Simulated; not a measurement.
## Electronic structure of CH₅NSi (SMILES C=N[SiH3]) in real space

The calculation's input:

```
crystal:
  periodic: [false, false, false]
  atoms:
    - symbol: C
      position_ang: [-0.213870, -2.669423, 1.074412]
    - symbol: "N"
      position_ang: [0.555149, -1.981113, 1.822884]
    - symbol: Si
      position_ang: [1.007351, -0.289293, 1.543373]
    - symbol: H
      position_ang: [-0.445605, -3.730860, 1.326492]
    - symbol: H
      position_ang: [-0.705783, -2.292471, 0.138724]
    - symbol: H
      position_ang: [0.385798, 0.298864, 0.298322]
    - symbol: H
      position_ang: [2.499426, -0.230656, 1.432440]
    - symbol: H
      position_ang: [0.572955, 0.500112, 2.739272]
basis:
  gaussian: {orbitals: def2-TZVPD}
hamiltonian: {xc: {name: PBE0}}
output: {forces: true, orbitals: {seedname: orbitals}}
```

Command:

```sh
dft run input.yaml --threads 1 --pin off --max-ram 2610MiB --events-out events.jsonl --progress --plain --runs-dir runs
```

Geometry: BLYP-D3(BJ)/def2-SVP.

Theory: isolated molecule in a Gaussian basis; Kohn-Sham density functional theory, functional PBE0.

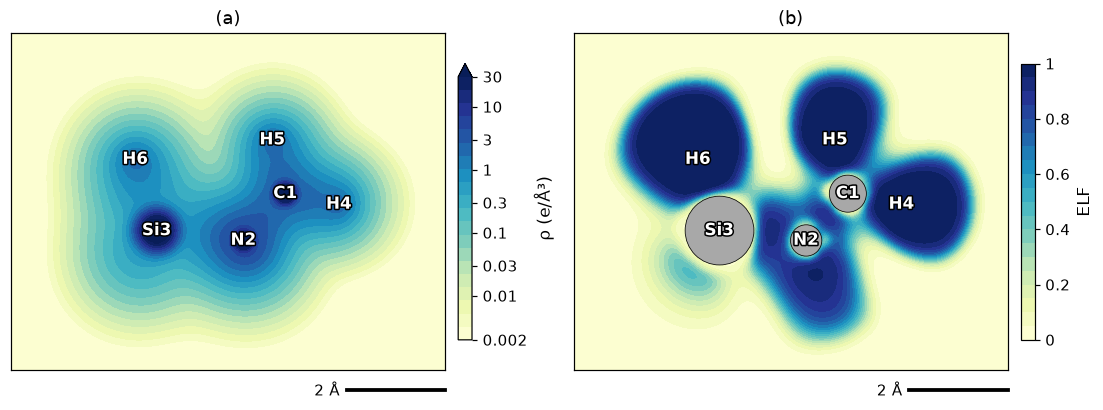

Figure 1. (a) total electron density; (b) electron localisation function on the plane of atoms C1, N2 and Si3. Grey discs cover the atomic cores in the ELF map.

Q: What do the fields say about this system?

A: The section cuts through C, N, Si and H sites.
C–N (1.27 Å): ρ at the midpoint is about 2.8 e/Å³; the ELF peaks at about 0.90 between the atoms; localised, covalent bonding.
Si–N (1.77 Å): ρ at the midpoint is about 1 e/Å³; the ELF peaks at about 0.90 between the atoms (a shared but strongly polarised pair).
C–H (1.12 Å): the density is about 2 e/Å³ at the midpoint; the ELF climbs to about 1 towards the hydrogen, as it does in any bond to H (an ordinary covalent bond to hydrogen).
Si–H (1.51 Å): ρ at the midpoint is about 0.78 e/Å³; the ELF climbs to about 1 towards the hydrogen.
The ELF also peaks beside N2, away from the bonds: lone-pair regions.

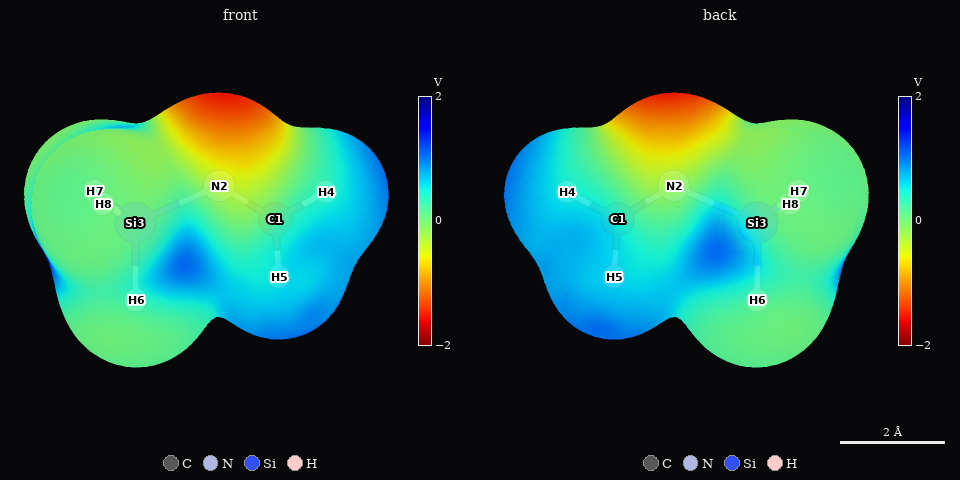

Figure 2. The electrostatic potential painted on the density surface at 0.002 e/bohr³, seen from the front and from behind; the colour scale runs from red (negative) to blue (positive).

Q: Which sites attract a positive test charge, and which a negative one?

A: A positive charge is drawn to the negative regions and a negative charge to the positive ones. The most negative region (about −1.5 V, or −35 kcal/mol for a unit charge) lies over N2, the most positive (about +1.2 V, or +28 kcal/mol for a unit charge) over Si3. N2 is a likely acceptor of a hydrogen bond.

Q: What dipole moment does the calculation give?

A: Its dipole moment is 1.49 D.

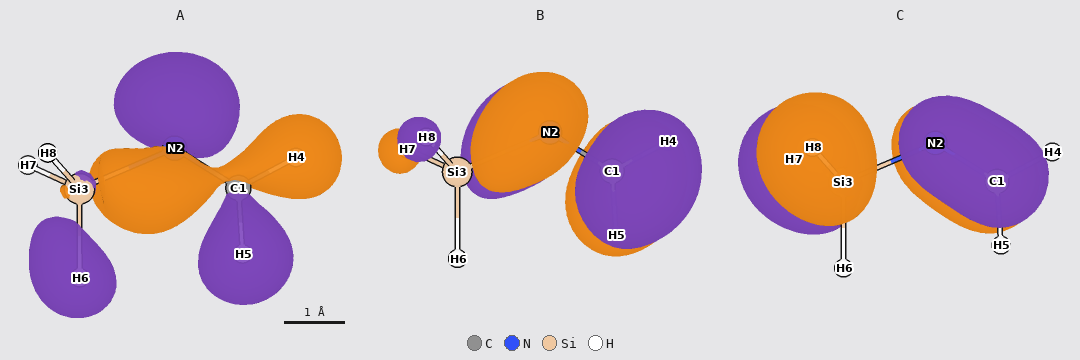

Figure 3. Three frontier orbitals at ±0.1 Å⁻³ᐟ² (orange and purple are the two phases), in no order.

Q: Which picture is the HOMO−1, the HOMO and the LUMO?

A: C is the HOMO−1 (−9.10 eV). It lies mainly on Si3 (about 20 %), N2 (about 20 %), C1 (about 20 %), H8 (about 15 %) and H7 (about 15 %). A is the HOMO (−7.26 eV). Its weight (Hirshfeld) is mainly on N2 (about 55 %), C1 (about 10 %), Si3 (about 10 %), H5 (about 10 %) and H4 (about 5 %). B is the LUMO (−1.13 eV). Its weight (Hirshfeld) is mainly on C1 (about 45 %), N2 (about 30 %), Si3 (about 10 %), H4 (about 5 %) and H5 (about 5 %); π-antibonding (π*) across C1–N2.

Q: What is the HOMO–LUMO gap?

A: 6.13 eV between the orbital energies.

Time and hardware: the run behind this (8 atoms in its input) took 5.4 s on one thread of Arm Neoverse V1. The host was shared, so the time is rough. The program was a development build.
